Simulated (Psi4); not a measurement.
# BH2SCl (SMILES SBCl) at mPW1PW91/cc-pwCVDZ (density fitting)

What is the energy change on altering one bond length of BH2SCl at mPW1PW91/cc-pwCVDZ (density fitting)? 

The results are computed with Psi4 1.11.

3 further runs of the same task are left out: 3 set aside as unsound or not needed.

### Step 1. Starting point

BH2SCl has 5 atoms, charge 0, and is taken as a singlet. SMILES: `SBCl`. Geometry: relaxed at PBE0-D4/def2-TZVP. This is one conformer, not always the lowest.

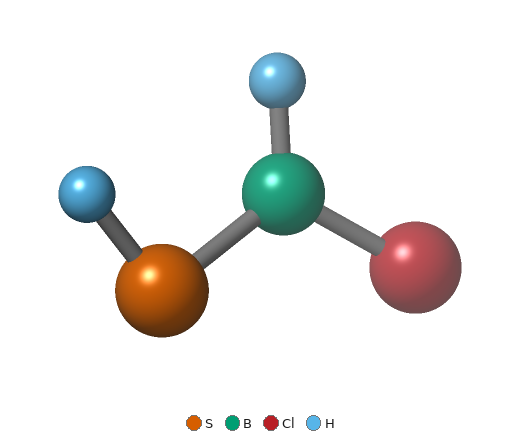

The structure, seen from a chosen angle (sulfur orange, boron teal, chlorine red, hydrogen blue).

### Step 2. The charge distribution at mPW1PW91/cc-pwCVDZ (density fitting)

The input, job.py:

```python
import psi4

psi4.set_memory('1600 MB')
psi4.set_num_threads(1)
psi4.core.set_output_file('bclh2s.out', False)

geom = psi4.geometry("""
0 1
S     -1.294500    -0.008800    -0.323500
B      0.402900    -0.217800     0.164700
Cl     0.888700    -1.738900     0.868900
H     -1.157600     1.248200    -0.777100
H      1.210400     0.643400     0.025700
""")

psi4.set_options(dict(basis='cc-pwCVDZ', scf_type='df'))

result, w = psi4.energy("MPW1PW91", return_wfn=True)
psi4.oeprop(w, "MAYER_INDICES", "MULLIKEN_CHARGES", "MBIS_CHARGES", "ESP_AT_NUCLEI", "LOWDIN_CHARGES")
print(f'total energy {result:.8f} hartree = {result * 27.211386:.5f} eV')
```

Run with:

```
$ python job.py
```

bclh2s.out:

```text
[...]
  Running in c1 symmetry.
[...]
  Nuclear repulsion =  115.979431471867400
[...]
  Multiplicity = 1
[...]
  Nalpha       = 20
  Nbeta        = 20
[...]
    Number of basis functions: 82
[...]
   @DF-RKS iter   1:  -884.48350135408441   -1.66715e-01   5.80202e-03 DIIS/ADIIS
[...]
   @DF-RKS iter   8:  -884.55675402471707   -1.19123e-08   7.43844e-07 DIIS
[...]
    Orbital Energies [Eh]
    ---------------------
    Doubly Occupied:
       1A   -101.743710     2A    -89.078681     3A     -9.533579
       4A     -8.024398     5A     -7.268190     6A     -7.263529
       7A     -7.261624     8A     -6.870091     9A     -5.963033
      10A     -5.958949    11A     -5.956856    12A     -0.870849
      13A     -0.781267    14A     -0.528552    15A     -0.466986
      16A     -0.415263    17A     -0.375081    18A     -0.372984
      19A     -0.319599    20A     -0.303775
[...]
  @DF-RKS Final Energy:  -884.55675402471707
   => Energetics <=
    Nuclear Repulsion Energy =            115.9794314718674002
    One-Electron Energy =               -1450.7959705010275684
    Two-Electron Energy =                 494.7846587638184133
    DFT Exchange-Correlation Energy =     -44.5248737593752963
    Empirical Dispersion Energy =           0.0000000000000000
    VV10 Nonlocal Energy =                  0.0000000000000000
    Total Energy =                       -884.5567540247169518
[...]
 Multipole Moments:
 ------------------------------------------------------------------------------------
     Multipole            Electronic (a.u.)      Nuclear  (a.u.)        Total (a.u.)
 ------------------------------------------------------------------------------------
 L = 1.  Multiply by 2.5417464519 to convert [e a0] to [Debye]
 Dipole X            :          1.0867954           -1.1800879           -0.0932925
 Dipole Y            :         -3.0095707            3.5974647            0.5878940
 Dipole Z            :          1.4242505           -1.6739440           -0.2496935
 Magnitude           :                                                    0.6454996
[...]
  Mulliken Charges: (a.u.)
   Center  Symbol    Alpha    Beta     Spin     Total
       1     S     8.02489  8.02489  0.00000 -0.04978
       2     B     2.48509  2.48509  0.00000  0.02983
       3    CL     8.54503  8.54503  0.00000 -0.09005
       4     H     0.44722  0.44722  0.00000  0.10557
       5     H     0.49778  0.49778  0.00000  0.00444
   Total alpha = 20.00000, Total beta = 20.00000, Total charge =  0.00000
  Lowdin Charges: (a.u.)
   Center  Symbol    Alpha    Beta     Spin     Total
       1     S     7.85150  7.85150  0.00000  0.29700
[...]
```

The script printed:

```text
total energy -884.55675402 hartree = -24070.01527 eV
```

Wall time 5.4 s (1 thread of Intel Xeon 6975P-C (Granite Rapids), shared host); peak memory 0.44 GiB.

Atomic charges (e):

| atom | Löwdin | MBIS | Mulliken |
| --- | --- | --- | --- |
| S1 | +0.297 | -0.283 | -0.050 |
| B2 | -0.521 | +0.406 | +0.030 |
| Cl3 | +0.238 | -0.210 | -0.090 |
| H4 | +0.022 | +0.190 | +0.106 |
| H5 | -0.036 | -0.103 | +0.004 |

### Step 3. The distorted shape

The input, run.py:

```python
import psi4

psi4.set_memory('1600 MB')
psi4.set_num_threads(1)
psi4.core.set_output_file('psi4.out', False)

molecule = psi4.geometry("""
S
B 1 1.778535
Cl 2 2.9668 1 118.61063
H 1 1.343333 2 96.04945 3 -179.96487
H 2 1.188715 1 122.07865 4 0.02623
units angstrom
""")

psi4.set_options({
    'basis': 'cc-pwCVDZ',
    'reference': 'rks',
    'scf_type': 'df',
})

energy_value, wavefunction = psi4.energy("MPW1PW91", return_wfn=True)
psi4.oeprop(wavefunction, "MAYER_INDICES", "MULLIKEN_CHARGES", "MBIS_CHARGES", "ESP_AT_NUCLEI", "LOWDIN_CHARGES", title="MPW1PW91")
print(f'MPW1PW91 energy: {energy_value:.10f} Eh')
```

Run with:

```
$ python run.py
```

psi4.out:

```text
[...]
  Running in c1 symmetry.
[...]
  Nuclear repulsion =   91.136614881803169
[...]
  Multiplicity = 1
[...]
  Nalpha       = 20
  Nbeta        = 20
[...]
    Number of basis functions: 82
[...]
   @DF-RKS iter   1:  -884.30357262219650   -4.55242e-01   6.44381e-03 DIIS/ADIIS
[...]
   @DF-RKS iter  10:  -884.41580491257457   -1.10703e-08   6.52840e-07 DIIS
[...]
    Orbital Energies [Eh]
    ---------------------
    Doubly Occupied:
       1A   -101.684154     2A    -89.137648     3A     -9.468606
       4A     -8.082019     5A     -7.205676     6A     -7.197116
       7A     -7.197005     8A     -6.961168     9A     -6.020639
      10A     -6.016466    11A     -6.014782    12A     -0.838466
      13A     -0.748019    14A     -0.561561    15A     -0.505361
      16A     -0.407845    17A     -0.364892    18A     -0.300437
      19A     -0.272428    20A     -0.272320
[...]
  @DF-RKS Final Energy:  -884.41580491257457
   => Energetics <=
    Nuclear Repulsion Energy =             91.1366148818031689
    One-Electron Energy =               -1401.1227500866871196
    Two-Electron Energy =                 469.9561563047782897
    DFT Exchange-Correlation Energy =     -44.3858260124688826
    Empirical Dispersion Energy =           0.0000000000000000
    VV10 Nonlocal Energy =                  0.0000000000000000
    Total Energy =                       -884.4158049125746857
[...]
 Multipole Moments:
 ------------------------------------------------------------------------------------
     Multipole            Electronic (a.u.)      Nuclear  (a.u.)        Total (a.u.)
 ------------------------------------------------------------------------------------
 L = 1.  Multiply by 2.5417464519 to convert [e a0] to [Debye]
 Dipole X            :         -0.0006928            0.0009141            0.0002213
 Dipole Y            :         -2.3227429            4.6166064            2.2938635
 Dipole Z            :          1.0833501           -2.5522475           -1.4688974
 Magnitude           :                                                    2.7238703
[...]
  Mulliken Charges: (a.u.)
   Center  Symbol    Alpha    Beta     Spin     Total
       1     S     7.96621  7.96621  0.00000  0.06758
       2     B     2.44256  2.44256  0.00000  0.11489
       3    CL     8.68660  8.68660  0.00000 -0.37319
       4     H     0.43436  0.43436  0.00000  0.13129
       5     H     0.47028  0.47028  0.00000  0.05943
   Total alpha = 20.00000, Total beta = 20.00000, Total charge = -0.00000
  Lowdin Charges: (a.u.)
   Center  Symbol    Alpha    Beta     Spin     Total
       1     S     7.80773  7.80773  0.00000  0.38454
[...]
```

Standard output:

```text
MPW1PW91 energy: -884.4158049126 Eh
```

Run time: 6 s. Hardware: 1 thread of Intel Xeon 6975P-C (Granite Rapids), shared host; peak memory 0.42 GiB.

Atomic charges (e):

| atom | Löwdin | MBIS | Mulliken |
| --- | --- | --- | --- |
| S1 | +0.385 | -0.184 | +0.068 |
| B2 | -0.073 | +0.473 | +0.115 |
| Cl3 | -0.347 | -0.453 | -0.373 |
| H4 | +0.042 | +0.213 | +0.131 |
| H5 | -0.006 | -0.049 | +0.059 |

### Step 4. What came out

Level: mPW1PW91/cc-pwCVDZ (density fitting).

| quantity | value |
| --- | --- |
| first shape: total energy | -884.55675 Eh |
| first shape: dipole moment | 1.64 D |
| first shape: HOMO energy | -8.27 eV |
| first shape: LUMO energy | -1.18 eV |
| first shape: HOMO–LUMO gap | 7.08 eV |
| distorted shape: total energy | -884.41580 Eh |
| distorted shape: dipole moment | 6.92 D |
| distorted shape: HOMO energy | -7.41 eV |
| distorted shape: LUMO energy | -3.93 eV |
| distorted shape: HOMO–LUMO gap | 3.48 eV |
| energy change with the B2–Cl3 bond stretched from 1.745 to 2.967 Å | 3.835 eV |

With the B2–Cl3 bond stretched from 1.745 to 2.967 Å the energy rises by 3.84 eV (88 kcal/mol). The first shape isn't relaxed at this level, so the change isn't measured from a minimum. Mulliken charges (distorted shape) run from -0.37 on Cl3 to +0.13 on H4; they depend strongly on the basis.
